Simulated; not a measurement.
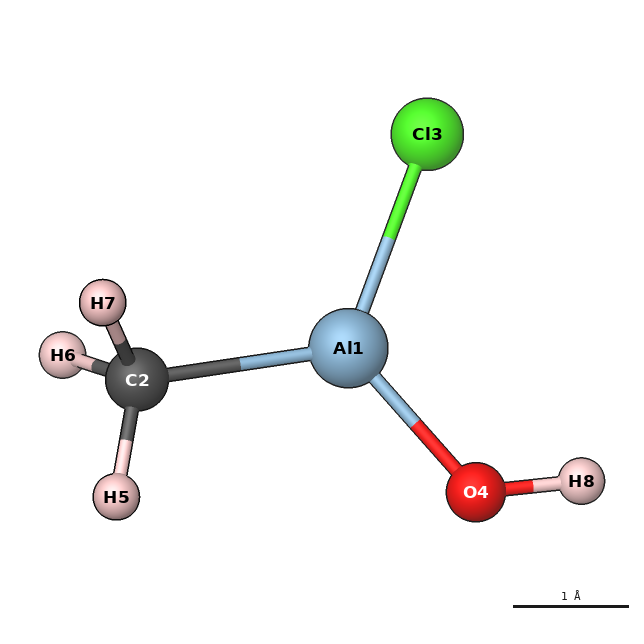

Numbered structure. Computed geometry: PBE0-D4/def2-TZVP optimisation.

List the bonds and their lengths.

```csv
bond,length (Å)
Al1–C2,1.929
Al1–Cl3,2.105
Al1–O4,1.689
C2–H5,1.092
C2–H6,1.094
C2–H7,1.094
O4–H8,0.956
```

The PBE0-D4/def2-TZVP relaxation behind this (8 atoms in its input) took 79 s on 4 threads of Intel Xeon at 2.5 GHz. The host was shared, and the program was a development build.
